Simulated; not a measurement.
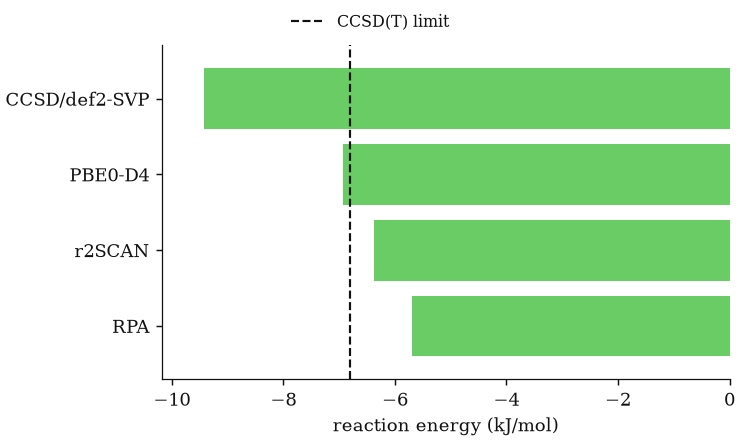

Electronic reaction energy of SiNH₃OBrCl (N[Si](O)(Cl)Br) + Si₂H₃Cl₂F (F[Si]([SiH3])(Cl)Cl) → Si₂H₄OBrCl (O[Si]([SiH3])(Cl)Br) + SiNH₂Cl₂F (N[Si](F)(Cl)Cl) (SMILES in brackets) at several levels (functionals in def2-TZVPP unless a basis is named), isolated molecules at PBE0-D4 triple-zeta geometries, minima by their frequencies, no zero-point or thermal terms. The line is frozen-core CCSD(T) at the basis limit (MP2 extrapolated from triple and quadruple zeta, plus CCSD(T) less MP2 in a smaller set). RPA holds a correlation term that converges slowly with the basis, so part of the distance to the limit is basis error. No dispersion term is added to r2SCAN. The distance of CCSD/def2-SVP to the limit includes basis error.

What do zero-point energy and temperature add?

Answer. Zero-point change −1.6 kJ/mol; at 298.15 K and 1 bar the CCSD(T) limit plus thermal terms gives an enthalpy of reaction of −7.4 and a free energy of −9.9 kJ/mol (harmonic PBE0-D4 modes, ideal gas).

Give the values.

Answer.
```tsv
level	kJ/mol	less CCSD(T) limit
CCSD/def2-SVP	−9.4	−2.6
PBE0-D4	−6.9	−0.1
r2SCAN	−6.4	0.4
RPA	−5.7	1.1
CCSD(T) limit	−6.8	0.0
```

Caveats: no scalar relativity up to krypton; outer-core shells are correlated without core-valence functions, which makes the correlated values less sure.
